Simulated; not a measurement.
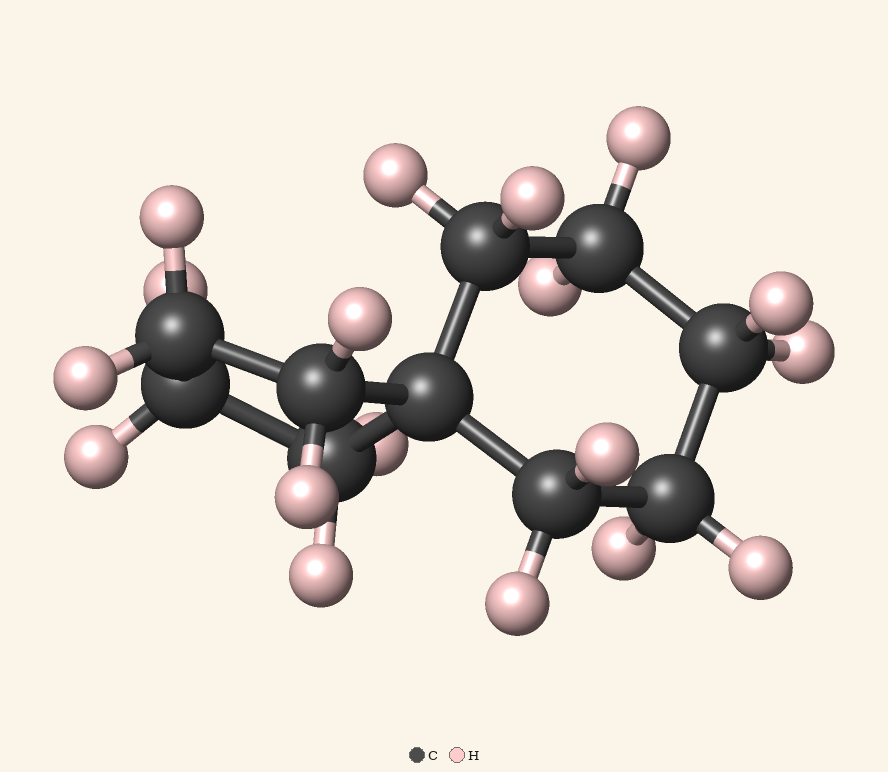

Source: calculation with the program.

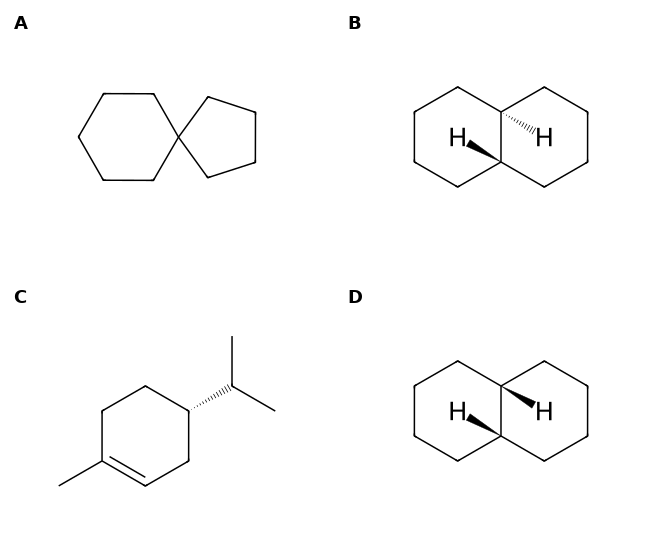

Which structural formula matches the 3D model?

Answer. A, `C1CCC2(CC1)CCCC2`.

Run times: 4 timed runs behind this (inputs of 28 atoms) took 14 to 31 s of wall time each, on one NVIDIA H100 GPU, with 4 threads of AMD EPYC 7R13. The hosts and some GPUs were shared with other jobs. The program was a development build.
